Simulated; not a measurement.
C2H11NSSi2: several calculations on one system

Part 1: Relaxation

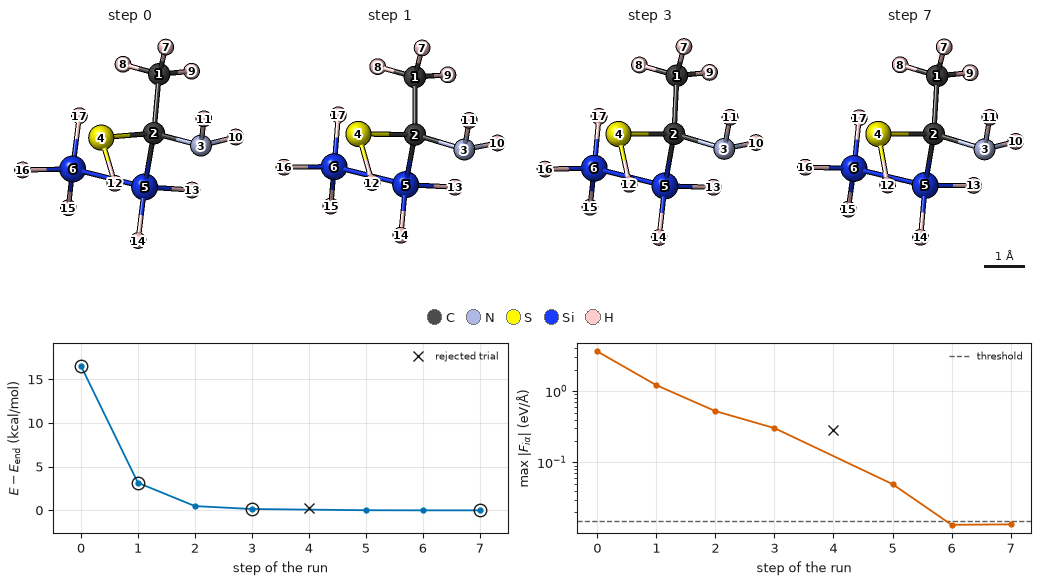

Frames of a relaxation of C$_{2}$H$_{11}$NSSi$_{2}$, marked on the history of the run. Style: ball-and-stick. Shown from a free direction.

The run was meant to prepare an end point of a later path (torsion) calculation, from a guessed geometry; whether the relaxed structure still is that end point isn't judged here.

Theory: RKS r2SCAN/STO-3G.

The input:
```yaml
crystal:
  periodic: [false, false, false]
  atoms:
    - { symbol: C, position_ang: [0.6624, -1.2949, 0.9947] }
    - { symbol: C, position_ang: [0.6336, -0.4777, -0.3426] }
    - { symbol: "N", position_ang: [1.9965, -0.3466, -0.8056] }
    - { symbol: S, position_ang: [-0.1479, -1.4494, -1.6203] }
    - { symbol: Si, position_ang: [-0.1475, 1.235, -0.3109] }
    - { symbol: Si, position_ang: [-2.3034, 1.1655, 0.5229] }
    - { symbol: H, position_ang: [1.1469, -2.2181, 0.9015] }
    - { symbol: H, position_ang: [-0.3679, -1.4288, 1.3267] }
    - { symbol: H, position_ang: [1.1271, -0.6754, 1.8216] }
    - { symbol: H, position_ang: [2.603, 0.0629, -0.0289] }
    - { symbol: H, position_ang: [2.3929, -1.2847, -0.9245] }
    - { symbol: H, position_ang: [0.293, -0.7744, -2.647] }
    - { symbol: H, position_ang: [0.6139, 2.142, 0.5914] }
    - { symbol: H, position_ang: [-0.1678, 1.8975, -1.6243] }
    - { symbol: H, position_ang: [-2.8674, 2.5045, 0.6717] }
    - { symbol: H, position_ang: [-3.1914, 0.4044, -0.3532] }
    - { symbol: H, position_ang: [-2.295, 0.5378, 1.8672] }
basis:
  gaussian: { orbitals: STO-3G }
hamiltonian:
  xc: r2scan
relax:
  f_tol: 0.015
  max_steps: 40
```

Command:
```bash
dft run input.yaml --threads 1 --pin off --max-ram 2048MiB --backend cpu --events-out ev --progress --plain --runs-dir out
```

Q: Describe the path.

A: The largest move after the best rigid fit is that of H12, 0.20 Å. By element the largest moves are H 0.20 Å, N 0.14 Å, S 0.13 Å, C 0.07 Å, Si 0.07 Å. Some distances before and after: C2–N3 1.445 → 1.538 Å, C2–S4 1.785 → 1.845 Å, Si5–Si6 2.313 → 2.254 Å, S4–H12 1.305 → 1.360 Å. Among the angles between lasting bonds that change: C1–C2–Si5 117.9° → 111.4°, C2–N3–H10 109.7° → 103.6°, C2–Si5–H14 113.6° → 107.7°. Over 6 accepted moves (7 points after the start) the energy falls by 16.6 kcal/mol. The largest force component goes from 3.6 to 0.013 eV/Å. The line search rejected the trial step at point 4 of the run, counted from 0. The run took 26 s on 1 thread of AMD EPYC 9R45 96-Core Processor (Zen 5) (shared host), peak memory 0.21 GiB. From step 0 to 1: H14 moves most (0.16 Å), energy −13.4 kcal/mol. From step 1 to 3: H11 moves most (0.10 Å), energy −3.01 kcal/mol. From step 3 to 7: H15 moves most (0.08 Å), energy −0.15 kcal/mol.

```
step  E − E(0), kcal/mol  largest force component, eV/Å      note
   0                0.00                         3.6289          
   1              -13.39                         1.2165          
   2              -16.06                         0.5252          
   3              -16.40                         0.3032          
   4              -16.31                         0.2818  rejected
   5              -16.54                         0.0495          
   6              -16.55                         0.0133          
   7              -16.55                         0.0134
```

Limits of the set-up: STO-3G is a minimal basis, so the numbers are rough.

Part 2: Relaxation

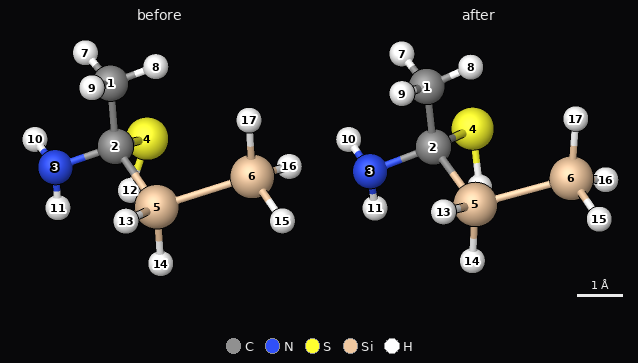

The structure of C2H11NSSi2 before (left) and after (right) a relaxation, at one scale.

Style: ball-and-stick. Shown from a free direction.

The run was meant to prepare an end point of a later path (torsion) calculation, from a guessed geometry; whether the relaxed structure still is that end point isn't judged here.

Theory: RKS r2SCAN/STO-3G.

Input
```yaml
crystal:
  periodic: [false, false, false]
  atoms:
    - { symbol: C, position_ang: [0.6624, -1.2949, 0.9947] }
    - { symbol: C, position_ang: [0.6336, -0.4777, -0.3426] }
    - { symbol: "N", position_ang: [1.9965, -0.3466, -0.8056] }
    - { symbol: S, position_ang: [-0.1479, -1.4494, -1.6203] }
    - { symbol: Si, position_ang: [-0.1475, 1.235, -0.3109] }
    - { symbol: Si, position_ang: [-2.3034, 1.1655, 0.5229] }
    - { symbol: H, position_ang: [1.1469, -2.2181, 0.9015] }
    - { symbol: H, position_ang: [-0.3679, -1.4288, 1.3267] }
    - { symbol: H, position_ang: [1.1271, -0.6754, 1.8216] }
    - { symbol: H, position_ang: [2.3774, -1.30486, -1.08028] }
    - { symbol: H, position_ang: [1.99093, 0.15404, -1.70038] }
    - { symbol: H, position_ang: [0.293, -0.7744, -2.647] }
    - { symbol: H, position_ang: [0.6139, 2.142, 0.5914] }
    - { symbol: H, position_ang: [-0.1678, 1.8975, -1.6243] }
    - { symbol: H, position_ang: [-2.8674, 2.5045, 0.6717] }
    - { symbol: H, position_ang: [-3.1914, 0.4044, -0.3532] }
    - { symbol: H, position_ang: [-2.295, 0.5378, 1.8672] }
basis:
  gaussian: { orbitals: STO-3G }
hamiltonian:
  xc: r2scan
relax:
  f_tol: 0.015
  max_steps: 40
```

Launched with:
```bash
dft run input.yaml --threads 1 --pin off --max-ram 2048MiB --backend cpu --events-out ev --progress --plain --runs-dir out
```

Question: Describe what moved and what it gained.

Answer: Over 18 geometry steps the energy falls by 0.959 eV. Largest force component: 4.1 eV/Å at the start, 0.011 eV/Å at the end. The forces were under the threshold at step 10 (counted from 0), but the run went on from there. The atom that moves furthest after the best rigid fit is H12 (0.69 Å). Largest moves by element: H 0.69 Å, S 0.27 Å, N 0.14 Å, Si 0.12 Å, C 0.11 Å. Near-neighbour distances that change, for instance: C2–N3 1.445 → 1.528 Å, C2–S4 1.785 → 1.864 Å, Si5–Si6 2.313 → 2.254 Å, S4–H12 1.305 → 1.361 Å. Bond angles that change, for instance: N3–C2–S4 103.5° → 114.3°, C1–C2–Si5 117.9° → 110.9°, C2–Si5–H14 113.6° → 106.7°. Among other motions, groups turn about C2–S4 by about 20°.

Limits of the set-up: STO-3G is a minimal basis, so the numbers are rough.

Part 3: Path

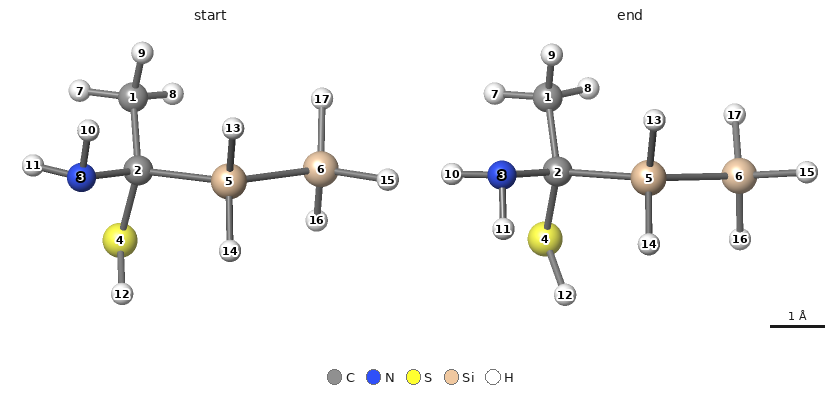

The two relaxed end points of a path for C₂H₁₁NSSi₂. A ball-and-stick model, seen at a tilt.

Computed with RKS r2SCAN/STO-3G.

Input file:
```yaml
crystal:
  periodic: [false, false, false]
  atoms:
    - { symbol: C, position_ang: [0.600836, -1.254956, 0.981935] }
    - { symbol: C, position_ang: [0.646868, -0.490391, -0.384135] }
    - { symbol: "N", position_ang: [2.087995, -0.27197, -0.873385] }
    - { symbol: S, position_ang: [-0.189013, -1.573962, -1.622158] }
    - { symbol: Si, position_ang: [-0.15289, 1.243247, -0.242863] }
    - { symbol: Si, position_ang: [-2.267442, 1.158667, 0.532262] }
    - { symbol: H, position_ang: [1.109597, -2.228082, 0.89778] }
    - { symbol: H, position_ang: [-0.436021, -1.439192, 1.301161] }
    - { symbol: H, position_ang: [1.102663, -0.670714, 1.76852] }
    - { symbol: H, position_ang: [2.567333, 0.191967, -0.042717] }
    - { symbol: H, position_ang: [2.515362, -1.247177, -0.833151] }
    - { symbol: H, position_ang: [0.092962, -0.748107, -2.665233] }
    - { symbol: H, position_ang: [0.679888, 2.036978, 0.639437] }
    - { symbol: H, position_ang: [-0.108616, 1.857162, -1.552688] }
    - { symbol: H, position_ang: [-2.84051, 2.485523, 0.588934] }
    - { symbol: H, position_ang: [-3.108724, 0.348195, -0.319457] }
    - { symbol: H, position_ang: [-2.319286, 0.602412, 1.86616] }
basis:
  gaussian: { orbitals: STO-3G }
hamiltonian:
  xc: r2scan
neb:
  order_check: false
  images: 5
  f_tol: 0.05
  max_iterations: 60
  initial_path: idpp
  final_atoms:
    - { symbol: C, position_ang: [0.7023064, -1.18108944, 1.18757161] }
    - { symbol: C, position_ang: [0.7121786, -0.48910109, -0.21128062] }
    - { symbol: "N", position_ang: [2.18139884, -0.25217694, -0.55603051] }
    - { symbol: S, position_ang: [-0.16954262, -1.65468261, -1.36834642] }
    - { symbol: Si, position_ang: [-0.10426087, 1.23887608, -0.12339994] }
    - { symbol: Si, position_ang: [-2.30768517, 1.12592972, 0.33849049] }
    - { symbol: H, position_ang: [1.19040145, -2.1664698, 1.13326045] }
    - { symbol: H, position_ang: [-0.32510339, -1.32709254, 1.55078619] }
    - { symbol: H, position_ang: [1.25219644, -0.56663653, 1.91446898] }
    - { symbol: H, position_ang: [2.59557751, -1.2283257, -0.64461554] }
    - { symbol: H, position_ang: [2.17430708, 0.06056497, -1.57211817] }
    - { symbol: H, position_ang: [-0.17864371, -0.77287039, -2.4055967] }
    - { symbol: H, position_ang: [0.59625222, 2.02421243, 0.87127742] }
    - { symbol: H, position_ang: [0.1097444, 1.86720233, -1.41151596] }
    - { symbol: H, position_ang: [-2.84720394, 2.45096661, 0.5532769] }
    - { symbol: H, position_ang: [-3.04404484, 0.52053106, -0.74900378] }
    - { symbol: H, position_ang: [-2.5568764, 0.34976183, 1.5331776] }
```

Launched with:
```bash
dft run input.yaml --threads 1 --pin off --max-ram 2048MiB --backend cpu --events-out ev --progress --plain --runs-dir out
```

Predict the minimum-energy path and its barrier.

Forward barrier 12.4 kJ/mol, backward barrier 17.1 kJ/mol, with image 3 at the top; the reaction energy is −4.7 kJ/mol. The motion is a rotation about the C2–N3 bond by about 115°. No bond forms or breaks between the ends. Among the angles between lasting bonds that change up to the highest image: N3–C2–S4 107.1° → 110.9°, C1–C2–N3 112.0° → 109.9°. The band is converged. At the top, the vibrational analysis gives one imaginary mode (296i cm⁻¹), as a transition state must have.

Energies of the converged images:

```
image  path (Å)  E (kJ/mol)
    0      0.00         0.0
    1      0.50         1.5
    2      0.99         8.1
    3      1.49        12.4
    4      2.03         6.9
    5      2.56        -2.4
    6      3.10        -4.7
```

The geometry at the top of the path:

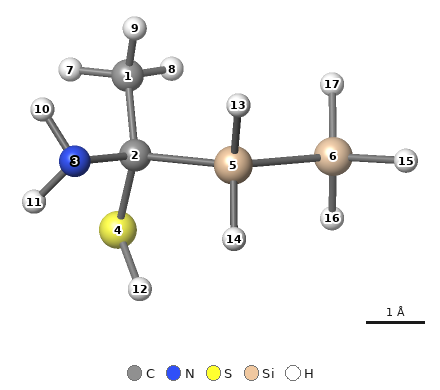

Limits of the set-up: STO-3G is a minimal basis, so the numbers are rough.
